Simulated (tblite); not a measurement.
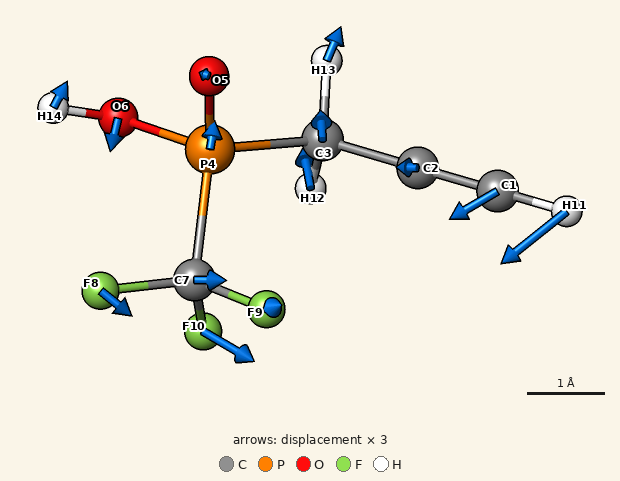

This is a relaxation of C4H4F3O2P. The starting structure is drawn; blue arrows show the displacements, 3 times their true length. The two geometries are superimposed by the best rigid fit.

A ball-and-stick model, seen at a tilt.

Level of theory: tblite 0.8.0, GFN2-xTB geometry optimisation, gas phase. 

Q: What happened in the run?

A: After 101 geometry steps the energy has fallen by 61.0 kJ/mol. The largest move after the best rigid fit is that of H11, 0.38 Å. By element the largest moves are H 0.38 Å, F 0.30 Å, C 0.25 Å, O 0.16 Å, P 0.14 Å. Near-neighbour distances that change, for instance: P4–C7 1.757 → 1.894 Å, P4–O5 1.516 → 1.458 Å, C3–P4 1.799 → 1.829 Å, P4–O6 1.627 → 1.599 Å. Among the angles between lasting bonds that change: C2–C3–P4 115.4° → 107.5°, C3–P4–O5 114.0° → 120.2°, O6–P4–C7 106.7° → 100.8°. Among other motions, groups turn about P4–O6 by about 25°. The run took 0.67 s on 1 thread of Arm Neoverse V1, with other jobs on the host.
